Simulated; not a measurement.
# SiC: crystal structure

SiC in the tetragonal space group P4/nmm, a = 3.477 Å and c = 3.838 Å. Cell and atoms were relaxed with PBEsol.

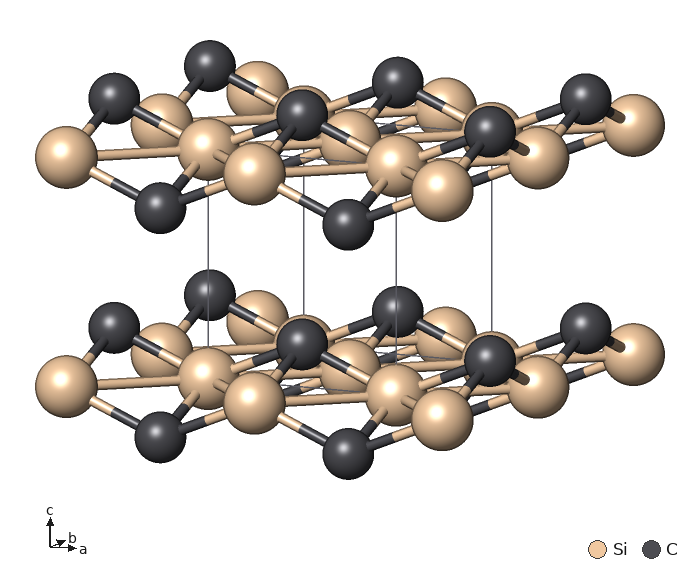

The frame is the conventional cell. Atoms beyond the cell are drawn where they complete the neighbours of those inside.

Each Si has four C and four Si neighbours, four at 1.88 Å and four at 2.46 Å. Each C is bound to four Si. The bonds drawn link the atoms into layers; none run from one layer to the next.

The conventional cell holds 2 formula units in 46.4 Å³, which makes a density of 2.87 g/cm³. This arrangement was built for the calculation; it isn't taken from a measured crystal.

The run (cell relaxation, PBEsol, SiC, 4 atoms, k-mesh 12×12×12, cutoff 1115.7 eV) took 14 s on 4 threads of Arm Neoverse V1, shared host.
